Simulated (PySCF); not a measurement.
# C7H11P: runs on many settings

Which settings matter for C7H11P (`C#CCP(C)C(=C)C`)?

Programs: PySCF 2.14.0, with density-fitted response routines of our own. Each step states its level of theory. These are calculated values for one molecule, in the gas phase or a continuum, unless marked as measured. Atoms count from 0, in the outputs and in this text.

### 1 The molecule as given

19 atoms, charge 0, multiplicity 1; geometry from: GFN2-xTB.

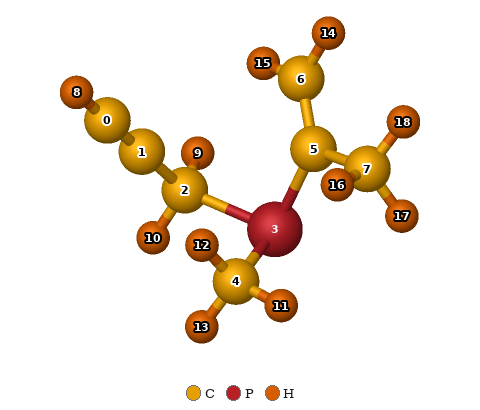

The starting geometry (carbon amber, phosphorus red, hydrogen orange), atoms numbered.

### 2 Shielding tensors: PBE0/pcSseg-1 in water

What the job is given:

```
{"job": {"kind": "nmr", "xc": "PBE0", "basis": "pcSseg-1", "solvent": "water", "pop": true}, "charge": 0, "multiplicity": 1}
C     -1.756163     1.205762     1.785665
C     -1.710828     1.053970     0.598373
C     -1.628517     0.830930    -0.821146
P     -0.301875    -0.399666    -1.315978
C     -0.817352    -1.780344    -0.190152
C      1.141754     0.219503    -0.366373
C      1.328901     1.499640    -0.077670
C      2.180847    -0.822524    -0.075108
H     -1.809713     1.360333     2.821500
H     -1.433081     1.768943    -1.348350
H     -2.574554     0.424060    -1.194949
H     -0.101445    -2.595993    -0.259086
H     -0.895061    -1.433268     0.839114
H     -1.786882    -2.146453    -0.525461
H      2.230281     1.834521     0.412748
H      0.602623     2.263223    -0.293500
H      1.888180    -1.415779     0.791026
H      2.289949    -1.496798    -0.924563
H      3.143132    -0.360807     0.136448
```

Level: GIAO PBE0/pcSseg-1 NMR shielding, non-relativistic, IEF-PCM water.

On the command line:

```bash
$ OMP_NUM_THREADS=1 python probes_run.py task.json out
```

One launch serves the whole session: the jobs run in the order shown.

Log:

```text
coarse grid: 16048 points
cycle   1  E = -614.0021559149  dE =  8.604e-01  |g| = 4.916e-01  |ddm| = 4.081e+00
cycle   2  E = -614.0050051467  dE = -2.849e-03  |g| = 4.809e-01  |ddm| = 9.567e-01
cycle   3  E = -614.0653730700  dE = -6.037e-02  |g| = 4.500e-02  |ddm| = 4.587e-01
cycle   4  E = -614.0657418888  dE = -3.688e-04  |g| = 2.779e-02  |ddm| = 7.280e-02
cycle   5  E = -614.0659095148  dE = -1.676e-04  |g| = 1.162e-02  |ddm| = 2.941e-02
cycle   6  E = -614.0659411885  dE = -3.167e-05  |g| = 2.377e-03  |ddm| = 1.038e-02
cycle   7  E = -614.0659425231  dE = -1.335e-06  |g| = 5.374e-04  |ddm| = 2.565e-03
final grid: 149480 points
cycle   8  E = -614.1167192210  dE = -5.148e-05  |g| = 9.033e-03  |ddm| = 5.584e-02
cycle   9  E = -614.1167144964  dE =  4.725e-06  |g| = 1.009e-02  |ddm| = 1.645e-02
cycle  10  E = -614.1167403066  dE = -2.581e-05  |g| = 1.211e-03  |ddm| = 8.751e-03
cycle  11  E = -614.1167406298  dE = -3.232e-07  |g| = 3.719e-04  |ddm| = 1.153e-03
cycle  12  E = -614.1167406609  dE = -3.111e-08  |g| = 1.200e-04  |ddm| = 3.401e-04
cycle  13  E = -614.1167406639  dE = -2.992e-09  |g| = 4.984e-05  |ddm| = 1.269e-04
cycle  14  E = -614.1167406645  dE = -6.046e-10  |g| = 1.003e-05  |ddm| = 4.990e-05
converged SCF energy = -614.1167406645

GIAO shielding tensors (ppm)
atom      isotropic    diamagn.    paramagn.     s11        s22        s33       span
  0 C      109.841     258.017    -148.176     36.911     38.845    253.766    216.855
  1 C      100.299     265.751    -165.451      0.890     11.512    288.495    287.604
  2 C      169.643     255.179     -85.536    156.561    169.301    183.067     26.507
  3 P      359.630     967.956    -608.326    303.342    338.606    436.944    133.602
  4 C      176.326     254.298     -77.973    165.883    174.192    188.901     23.018
  5 C       32.477     266.678    -234.201    -84.500     22.311    159.621    244.122
  6 C       61.401     254.804    -193.403    -47.706     77.005    154.904    202.610
  7 C      162.704     247.457     -84.753    149.962    152.332    185.818     35.856
  8 H       29.884      35.044      -5.160     24.075     24.731     40.845     16.770
  9 H       28.693      29.715      -1.023     23.896     26.449     35.733     11.837
 10 H       29.087      28.843       0.244     23.900     26.965     36.395     12.496
 11 H       30.209      31.355      -1.147     25.171     28.528     36.927     11.756
 12 H       29.842      33.048      -3.206     25.542     29.459     34.526      8.983
 13 H       30.757      30.633       0.124     26.000     27.519     38.752     12.752
 14 H       25.682      31.952      -6.271     22.409     24.850     29.786      7.377
 15 H       26.248      33.668      -7.420     22.076     25.344     31.325      9.249
 16 H       29.643      30.858      -1.216     25.208     29.345     34.375      9.168
 17 H       29.899      29.447       0.452     25.254     29.188     35.256     10.002
 18 H       29.614      29.649      -0.036     25.294     27.788     35.760     10.466
```

Run time: 48 s. Hardware: 1 thread of Arm Neoverse V1, shared host; peak memory 1.1 GiB.

The references, computed at this level on geometries of the same kind, shield at (ppm): ¹H TMS 31.69, ¹³C TMS 187.9, ³¹P PH3 614.0. Their shielding less the atom's gives the shift. The references are single molecules in the same continuum, so shifts against H2O, NH3, PH3, H3PO4 or CFCl3 are not on the usual liquid scales and can be off by tens of ppm. Atoms listed in one row are averaged.

```
        atoms                                    environment  σ (ppm)  δ (ppm)
           C5                fully substituted alkene carbon     32.5    155.4
           C6                           terminal =CH2 carbon     61.4    126.5
           C1                                  alkyne carbon    100.3     87.6
           C0                         terminal alkyne carbon    109.8     78.0
           C7                          allylic methyl carbon    162.7     25.2
           C2                propargylic sp3 CH2 bonded to P    169.6     18.2
           C4                      methyl carbon bonded to P    176.3     11.6
          H14             hydrogen on a terminal =CH2 carbon    25.68     6.01
          H15             hydrogen on a terminal =CH2 carbon    26.25     5.44
      H9, H10  hydrogen on a propargylic sp3 CH2 bonded to P    28.89     2.80
H16, H17, H18           hydrogen on an allylic methyl carbon    29.72     1.97
           H8           hydrogen on a terminal alkyne carbon    29.88     1.81
H11, H12, H13        hydrogen on a methyl carbon bonded to P    30.27     1.42
           P3                       phosphorus bonded to 3 C    359.6    254.4
```

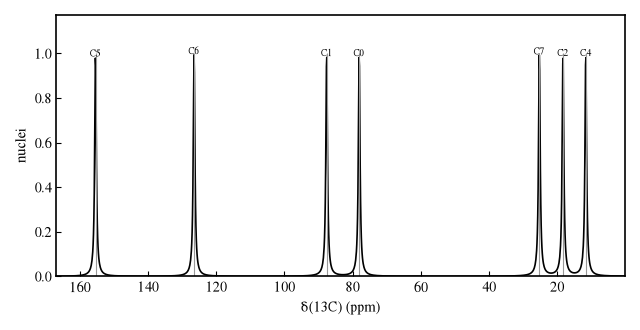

¹³C lines at the computed shifts, without couplings. Lines are broadened to a width of 0.58 ppm (Lorentzian).

Charges from the same density, by scheme (e):

```
atoms  Mulliken    IAO  Hirshfeld  ESP fit
   C0     -0.40  -0.29      -0.14    -0.34
   C1      0.15  -0.03      -0.04    -0.20
   C2     -0.35  -0.46      -0.10    -0.07
   P3      0.36   0.50       0.14    -0.41
   C4     -0.48  -0.61      -0.17    -0.11
   C5     -0.61  -0.17      -0.05     0.57
   C6     -0.08  -0.34      -0.12    -0.73
   C7     -0.17  -0.43      -0.12    -0.74
```

ESP fit charges:

C0 -0.34; C1 -0.20; C2 -0.07; P3 -0.41; C4 -0.11; C5 0.57; C6 -0.73; C7 -0.74; H8 0.29; H9 0.13; H10 0.21; H11 0.08; H12 0.05; H13 0.12; H14 0.23; H15 0.29; H16 0.22; H17 0.22; H18 0.19

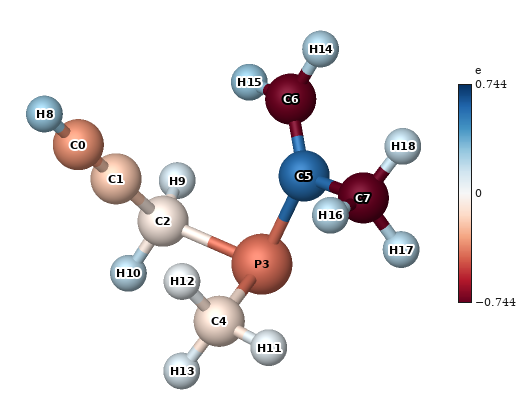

ESP fit charges, as colours on the atoms.

Mayer bond orders: C0–C1 2.52, C1–C2 1.07, C2–P3 0.95, P3–C4 1.00, P3–C5 0.91, C5–C6 1.95, C5–C7 1.04.

### 3 Excited states and response: PBE0/6-31G

Settings changed since step 2:

```diff
@@ -1,2 +1,2 @@
-{"job": {"kind": "nmr", "xc": "PBE0", "basis": "pcSseg-1", "solvent": "water", "pop": true}, "charge": 0, "multiplicity": 1}
+{"job": {"kind": "uv", "xc": "PBE0", "basis": "6-31G", "nstates": 25, "ntriplets": 0, "tda": false, "scf": {"aux": "cc-pvdz-ri", "max_cycle": 51}}, "charge": 0, "multiplicity": 1}
 C     -1.756163     1.205762     1.785665
```

Level: TDDFT PBE0/6-31G, vertical, gas phase, core orbitals frozen in the response.

Log:

```text
final grid: 149480 points
cycle   1  E = -614.0175807083  dE =  9.611e-01  |g| = 4.404e-01  |ddm| = 4.206e+00
cycle   2  E = -614.0166405780  dE =  9.401e-04  |g| = 4.448e-01  |ddm| = 1.050e+00
cycle   3  E = -614.0715210311  dE = -5.488e-02  |g| = 8.791e-02  |ddm| = 5.426e-01
cycle   4  E = -614.0732740176  dE = -1.753e-03  |g| = 4.182e-02  |ddm| = 1.297e-01
cycle   5  E = -614.0736914778  dE = -4.175e-04  |g| = 1.025e-02  |ddm| = 5.017e-02
cycle   6  E = -614.0737209877  dE = -2.951e-05  |g| = 3.155e-03  |ddm| = 1.556e-02
cycle   7  E = -614.0737235912  dE = -2.603e-06  |g| = 7.921e-04  |ddm| = 4.247e-03
cycle   8  E = -614.0737237561  dE = -1.649e-07  |g| = 1.614e-04  |ddm| = 1.214e-03
cycle   9  E = -614.0737237628  dE = -6.712e-09  |g| = 3.859e-05  |ddm| = 2.011e-04
cycle  10  E = -614.0737237633  dE = -4.409e-10  |g| = 7.492e-06  |ddm| = 8.223e-05
converged SCF energy = -614.0737237633

Static polarisability (au): isotropic 86.865, principal 77.171 85.304 98.119

Singlet excitations
state   eV       nm        f      main configurations
  1   5.9423    208.6   0.13036   H->L 0.90
  2   6.3812    194.3   0.06434   H->L+1 0.86, H-1->L 0.09
  3   6.7190    184.5   0.03278   H-1->L+2 0.23, H-2->L+1 0.17, H->L+2 0.14
  4   6.7714    183.1   0.03230   H->L+2 0.63, H-1->L 0.18
  5   6.9477    178.5   0.02073   H-1->L 0.30, H-2->L 0.22, H-2->L+1 0.19
  6   7.1221    174.1   0.01430   H-1->L+1 0.34, H-2->L 0.16, H-1->L+2 0.14
  7   7.2031    172.1   0.03314   H-2->L+2 0.20, H-1->L+2 0.20, H->L+2 0.17
  8   7.2774    170.4   0.00370   H-2->L 0.39, H-2->L+1 0.28, H-1->L+2 0.14
  9   7.4033    167.5   0.04448   H->L+3 0.80
 10   7.4844    165.7   0.06301   H->L+4 0.48, H-3->L 0.26
 11   7.6912    161.2   0.05285   H->L+4 0.37, H-3->L+1 0.18, H-3->L 0.18
 12   7.7808    159.3   0.03943   H-3->L+1 0.46, H-4->L 0.10, H-1->L+1 0.10
 13   7.9999    155.0   0.00603   H->L+5 0.88
 14   8.1961    151.3   0.02818   H-1->L+3 0.42, H-3->L+2 0.13, H-4->L 0.11
 15   8.3501    148.5   0.04028   H-1->L+4 0.32, H-3->L+2 0.28, H-1->L+3 0.16
 16   8.5323    145.3   0.01690   H-1->L+4 0.38, H-3->L+2 0.33, H-1->L+3 0.12
 17   8.5663    144.7   0.06068   H-4->L 0.49, H-3->L 0.09
 18   8.6437    143.4   0.01622   H-2->L+3 0.57, H->L+6 0.23
 19   8.6935    142.6   0.02460   H->L+6 0.59, H-2->L+3 0.17, H-4->L 0.12
 20   8.8210    140.6   0.13642   H-1->L+5 0.22, H-1->L+4 0.17, H-3->L+3 0.14
 21   8.9340    138.8   0.00622   H-5->L 0.47, H-2->L+4 0.14, H-4->L+1 0.09
 22   8.9848    138.0   0.01317   H-2->L+4 0.42, H-5->L 0.18, H->L+7 0.11
 23   9.0027    137.7   0.00400   H-1->L+5 0.49, H-3->L+3 0.32
 24   9.0746    136.6   0.02073   H->L+7 0.66, H-3->L+3 0.13
 25   9.2298    134.3   0.05640   H-3->L+4 0.75, H->L+9 0.08
```

Run time: 25 s. Hardware: 1 thread of Arm Neoverse V1, shared host; peak memory 0.6 GiB.

The run ended normally, but its values are not to be used for the molecule: the fitting basis cc-pvdz-ri is not made for Coulomb and exchange fitting here. Its HOMO lies at -6.20 eV, against -6.57 eV in step 2 (PBE0/pcSseg-1), a different level, so the two don't compare directly.

### 4 TDDFT and polarisability: B3LYP/def2-SVPD in chloroform

Settings changed since step 3:

```diff
@@ -1,2 +1,2 @@
-{"job": {"kind": "uv", "xc": "PBE0", "basis": "6-31G", "nstates": 25, "ntriplets": 0, "tda": false, "scf": {"aux": "cc-pvdz-ri", "max_cycle": 51}}, "charge": 0, "multiplicity": 1}
+{"job": {"kind": "uv", "xc": "B3LYP", "basis": "def2-SVPD", "solvent": "chloroform", "nstates": 1, "ntriplets": 0, "tda": false, "grid": 3}, "charge": 0, "multiplicity": 1}
 C     -1.756163     1.205762     1.785665
```

Level: TDDFT B3LYP/def2-SVPD, vertical, IEF-PCM chloroform (non-equilibrium linear response), core orbitals frozen in the response.

Log:

```text
coarse grid: 16048 points
cycle   1  E = -614.1858255903  dE =  7.541e-01  |g| = 5.343e-01  |ddm| = 1.175e+01
cycle   2  E = -614.1665428845  dE =  1.928e-02  |g| = 5.913e-01  |ddm| = 2.845e+00
cycle   3  E = -614.2645145177  dE = -9.797e-02  |g| = 4.858e-02  |ddm| = 1.277e+00
cycle   4  E = -614.2650904781  dE = -5.760e-04  |g| = 2.321e-02  |ddm| = 1.855e-01
cycle   5  E = -614.2652087356  dE = -1.183e-04  |g| = 1.212e-02  |ddm| = 6.984e-02
cycle   6  E = -614.2652435964  dE = -3.486e-05  |g| = 3.402e-03  |ddm| = 2.400e-02
cycle   7  E = -614.2652464635  dE = -2.867e-06  |g| = 5.921e-04  |ddm| = 8.130e-03
final grid: 225896 points
cycle   8  E = -614.3613071846  dE = -7.009e-05  |g| = 5.686e-03  |ddm| = 2.221e-01
cycle   9  E = -614.3613050436  dE =  2.141e-06  |g| = 6.421e-03  |ddm| = 2.718e-02
cycle  10  E = -614.3613158026  dE = -1.076e-05  |g| = 5.031e-04  |ddm| = 1.113e-02
cycle  11  E = -614.3613158485  dE = -4.586e-08  |g| = 3.231e-04  |ddm| = 1.702e-03
cycle  12  E = -614.3613158721  dE = -2.360e-08  |g| = 1.136e-04  |ddm| = 6.393e-04
cycle  13  E = -614.3613158753  dE = -3.218e-09  |g| = 2.953e-05  |ddm| = 2.757e-04
cycle  14  E = -614.3613158755  dE = -1.926e-10  |g| = 1.039e-05  |ddm| = 7.128e-05
converged SCF energy = -614.3613158755

Static polarisability (au): isotropic 139.017, principal 127.263 135.289 154.501

Singlet excitations
state   eV       nm        f      main configurations
  1   5.4071    229.3   0.19232   H->L 0.93
```

Wall time 63 s (1 thread of Arm Neoverse V1, shared host); peak memory 1.1 GiB.

The orbitals next to the gap, with their largest atomic shares:

```
orbital     eV                      atoms
 HOMO−3  -7.84  C5 20 %, P3 13 %, C6 12 %
 HOMO−2  -7.59   C0 38 %, C1 36 %, C2 8 %
 HOMO−1  -7.17  C0 25 %, C1 23 %, C5 14 %
   HOMO  -6.29  P3 43 %, C6 16 %, C5 15 %
   LUMO  -0.18  C6 28 %, C5 28 %, P3 13 %
 LUMO+1   0.39  P3 25 %, C0 16 %, C1 14 %
 LUMO+2   0.61  C0 15 %, C6 12 %, C1 10 %
```

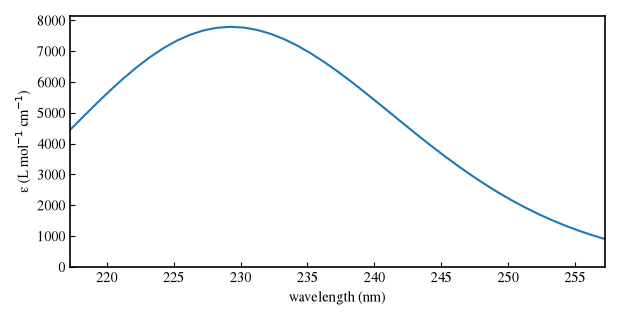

Absorption spectrum: each of the 1 states is a Gaussian band of 0.4 eV half-width at 1/e. Beyond the last state computed it falls off for lack of states.

Ground-state properties from the same run:

```
           property  computed
  dipole moment (D)      0.87
polarisability (Å³)     20.60
 HOMO–LUMO gap (eV)      6.11
      −ε(HOMO) (eV)      6.29
```

[end of part 1 of 2]
